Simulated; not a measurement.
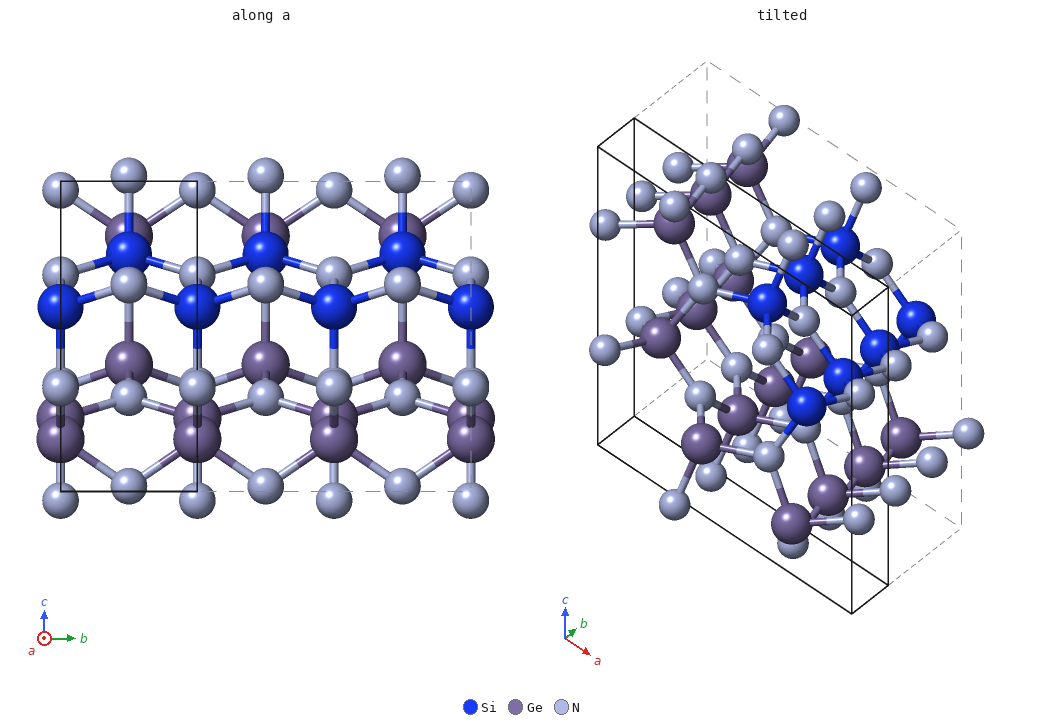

The crystal in a ball-and-stick representation, seen along the a axis and slightly off an axis. The conventional unit cell (solid box) is repeated to 1×3×1 cells.

SiGe$_{2}$N$_{4}$, space group Pm (No. 6), a = 7.89 Å, b = 3.02 Å, c = 7.90 Å, α = 90.00°, β = 119.83°, γ = 90.00°.

Method used: unnamed code, DFT, r2SCAN, plane waves, PAW. It ran with E_cut = 500 eV, k-points about 0.26 Å⁻¹ apart, no spin polarisation.

Metal or not?

Answer. An insulator at this level, with a gap of 3.50 eV, indirect; the smallest direct gap is 3.54 eV.

Give the high-frequency dielectric constant.

Answer. ε∞ averages 4.5.

The model was built from a structure type filled with these elements by a generator (whether the compound takes this form wasn't checked). Earlier steps of the study may have refined or changed the cell and positions. A calculation with the program used it as input.

Time and hardware: the run behind this (14 atoms in its input) took 6.7 min of wall time on one NVIDIA H100 GPU, with 2 threads of AMD EPYC 7R13 (Zen 3). The host was shared, so the time is rough. The program was a development build.
